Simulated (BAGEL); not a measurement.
# CH3FMgO (SMILES C[O][Mg][F]) at HF/def2-SVPD (density fitting with qzvpp-jkfit)

Aim: the vertical ionisation energy of CH3FMgO at HF/def2-SVPD (density fitting with qzvpp-jkfit), from 2 runs. 

The calculation is run with BAGEL 1.2.2.

7 further runs of the same task are left out: 7 that didn't finish.

**1. The molecule**

The species is CH3FMgO (7 atoms), meant as a singlet with charge 0. SMILES: `C[O][Mg][F]`. The shape is that of a PBE0-D4/def2-TZVP optimisation.

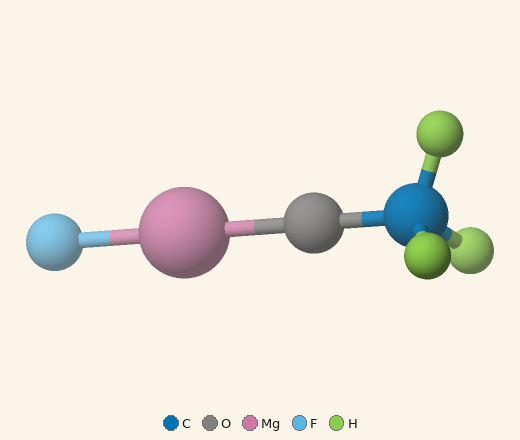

Viewed from a chosen angle; carbon blue, oxygen grey, magnesium pink, fluorine blue, hydrogen green.

**2. A single-point energy at HF/def2-SVPD (density fitting with qzvpp-jkfit)**

input.json reads:

```json
{ "bagel": [

{
  "title": "molecule",
  "basis": "def2-svpd.json",
  "df_basis": "qzvpp-jkfit",
  "angstrom": "true",
  "geometry": [
    { "atom": "C", "xyz": [       0.037100,       1.151300,       0.108000 ] },
    { "atom": "O", "xyz": [       0.003500,      -0.219500,      -0.025400 ] },
    { "atom": "Mg", "xyz": [      -0.038900,      -1.961400,      -0.198500 ] },
    { "atom": "F", "xyz": [      -0.081300,      -3.703000,      -0.371700 ] },
    { "atom": "H", "xyz": [      -0.803400,       1.630300,      -0.413600 ] },
    { "atom": "H", "xyz": [      -0.017500,       1.457700,       1.162100 ] },
    { "atom": "H", "xyz": [       0.961800,       1.576700,      -0.306600 ] }
  ]
},

{ "title": "hf" },

{ "title": "print", "file": "orbitals.molden", "orbitals": "true" }

]}
```

The basis set def2-SVPD is read from a file made from the Basis Set Exchange's data (not shown).

Started as:

```console
$ BAGEL_NUM_THREADS=1 BAGEL input.json > input.out
```

The program printed:

```text
* using 1 threads per process

  ===============================================================
  ===============================================================

  *** Geometry ***

  { "atom" : "C", "xyz" : [      0.070109,      2.175642,      0.204090 ] },
  { "atom" : "O", "xyz" : [      0.006614,     -0.414795,     -0.047999 ] },
  { "atom" : "Mg", "xyz" : [     -0.073510,     -3.706509,     -0.375111 ] },
  { "atom" : "F", "xyz" : [     -0.153635,     -6.997656,     -0.702411 ] },
  { "atom" : "H", "xyz" : [     -1.518206,      3.080821,     -0.781591 ] },
  { "atom" : "H", "xyz" : [     -0.033070,      2.754654,      2.196051 ] },
  { "atom" : "H", "xyz" : [      1.817539,      2.979531,     -0.579390 ] },

  Number of auxiliary basis functions:      395

  Since a DF basis is specified, we compute 2- and 3-index integrals:
    o Being stored without compression. Storage requirement is 0.039 GB

  Number of basis functions:      111
  Number of electrons      :       38

    * METHOD: MOLECULE                             0.14

  *** RHF ***

  === Nuclear Repulsion ===
   132.5855194198

      * DIIS with orbital gradients will be used.

  === RHF iteration (def2-svpd.json) ===
      0       -412.99423637          0.02391225           0.05
      1       -413.18373671          0.02044947           0.05
      2       -413.39714518          0.00144517           0.05
      3       -413.39854282          0.00040345           0.05
      4       -413.39862989          0.00010759           0.05
      5       -413.39863746          0.00003220           0.05
      6       -413.39863815          0.00001433           0.05
      7       -413.39863831          0.00000423           0.05
      8       -413.39863833          0.00000162           0.05
      9       -413.39863833          0.00000047           0.05
     10       -413.39863833          0.00000020           0.05
     11       -413.39863833          0.00000007           0.05
     12       -413.39863833          0.00000003           0.05
     13       -413.39863833          0.00000001           0.05
     14       -413.39863833          0.00000000           0.05
    * SCF iteration converged.

    * Permanent dipole moment:
           (   -0.016344,    -0.668421,    -0.065867) a.u.

    * METHOD: HF                                   0.85

    * METHOD: PRINT                                0.02

  ===============================================================
```

It took 1.2 s on 1 thread of Arm Neoverse V2, shared host; peak memory 0.12 GiB.

**3. The doublet cation**

input.json reads:

```json
{ "bagel" : [

{
  "title" : "molecule",
  "basis" : "def2-svpd.json",
  "df_basis" : "qzvpp-jkfit",
  "angstrom" : true,
  "geometry" : [
    { "atom" : "C", "xyz" : [    0.037100,    1.151300,    0.108000 ] },
    { "atom" : "O", "xyz" : [    0.003500,   -0.219500,   -0.025400 ] },
    { "atom" : "Mg", "xyz" : [   -0.038900,   -1.961400,   -0.198500 ] },
    { "atom" : "F", "xyz" : [   -0.081300,   -3.703000,   -0.371700 ] },
    { "atom" : "H", "xyz" : [   -0.803400,    1.630300,   -0.413600 ] },
    { "atom" : "H", "xyz" : [   -0.017500,    1.457700,    1.162100 ] },
    { "atom" : "H", "xyz" : [    0.961800,    1.576700,   -0.306600 ] }
  ]
},
{ "title" : "uhf", "charge" : 1, "nopen" : 1 },
{ "title" : "print", "file" : "orbitals.molden", "orbitals" : true }

]}
```

The basis set def2-SVPD is read from a file made from the Basis Set Exchange's data (not shown).

Started as:

```console
$ BAGEL_NUM_THREADS=1 BAGEL input.json > input.out
```

The program printed:

```text
* using 1 threads per process

  ===============================================================
  ===============================================================

  *** Geometry ***

  { "atom" : "C", "xyz" : [      0.070109,      2.175642,      0.204090 ] },
  { "atom" : "O", "xyz" : [      0.006614,     -0.414795,     -0.047999 ] },
  { "atom" : "Mg", "xyz" : [     -0.073510,     -3.706509,     -0.375111 ] },
  { "atom" : "F", "xyz" : [     -0.153635,     -6.997656,     -0.702411 ] },
  { "atom" : "H", "xyz" : [     -1.518206,      3.080821,     -0.781591 ] },
  { "atom" : "H", "xyz" : [     -0.033070,      2.754654,      2.196051 ] },
  { "atom" : "H", "xyz" : [      1.817539,      2.979531,     -0.579390 ] },

  Number of auxiliary basis functions:      395

  Since a DF basis is specified, we compute 2- and 3-index integrals:
    o Being stored without compression. Storage requirement is 0.039 GB

  Number of basis functions:      111
  Number of electrons      :       38

    * METHOD: MOLECULE                             0.14

  *** Open-shell HF ***

  === Nuclear Repulsion ===
   132.5855194198

      * DIIS with orbital gradients will be used.

  === UHF iteration (def2-svpd.json) ===
      0       -412.70646290          0.04041632           0.09
      1       -412.87932579          0.03490570           0.10
      2       -412.98075155          0.02125072           0.10
      3       -413.06440553          0.00333864           0.10
      4       -413.07257940          0.00186926           0.10
      5       -413.07643017          0.00075856           0.10
      6       -413.07694798          0.00024679           0.10
      7       -413.07697282          0.00009196           0.10
      8       -413.07698104          0.00001951           0.10
      9       -413.07698413          0.00000878           0.10
[... 67 lines of this table left out ...]
     77       -413.07698574          0.00000041           0.10
     78       -413.07698574          0.00000013           0.10
     79       -413.07698574          0.00000009           0.10
     80       -413.07698574          0.00000001           0.10
    * SCF iteration converged.

    * S^2 (UHF) is 0.7610

    * Permanent dipole moment:
           (   -0.040589,    -3.146961,    -0.343445) a.u.

    * METHOD: UHF                                  8.29

    * METHOD: PRINT                                0.02

  ===============================================================
```

It took 8.7 s on 1 thread of Arm Neoverse V2, shared host; peak memory 0.12 GiB.

**4. Results**

At HF/def2-SVPD (density fitting with qzvpp-jkfit):

| quantity | value |
| --- | --- |
| singlet CH3FMgO: total energy | -413.39864 Eh |
| singlet CH3FMgO: dipole moment | 1.71 D |
| singlet CH3FMgO: HOMO energy | -11.27 eV |
| singlet CH3FMgO: LUMO energy | 0.62 eV |
| singlet CH3FMgO: HOMO–LUMO gap | 11.90 eV |
| doublet cation: total energy | -413.07699 Eh |
| doublet cation: ⟨S²⟩ | 0.761 |
| vertical ionisation energy (to the doublet cation) | 8.753 eV |

In words: The vertical ionisation energy comes to 8.75 eV (844 kJ/mol). −ε(HOMO) before ionisation, 11.27 eV, is 2.52 eV above this ionisation energy.
